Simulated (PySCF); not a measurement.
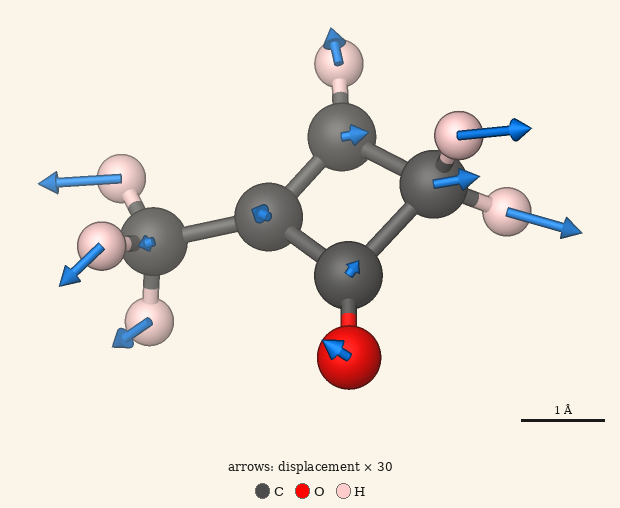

This is a relaxation of C5H6O. The starting structure is drawn; blue arrows show the displacements, magnified 30 times. The two geometries are superimposed by the best rigid fit.

Style: ball-and-stick. Shown at a tilt.

The start comes from GFN2-xTB.

All numbers below come from PBE0-D3(BJ)/def2-SVP geometry optimisation, gas phase (PySCF). 

Atoms of which element are displaced furthest, and by how much?

Answer. Hydrogen: up to 0.035 Å, against 0.020 Å for carbon.

What happened in the run?

Answer. The largest moves after the best rigid fit, 0.035 Å, are those of H atoms. By element the largest moves are H 0.035 Å, C 0.020 Å, O 0.014 Å. Some distances before and after: C–H 1.075 → 1.093 Å, C–C 1.484 → 1.494 Å, C–C 1.345 → 1.354 Å, C–C 1.545 → 1.552 Å. The energy falls by 0.034 eV in 4 geometry steps. Largest force component: 0.89 eV/Å at the start, 0.0032 eV/Å at the end. The run took roughly 20 core-seconds on a shared host.
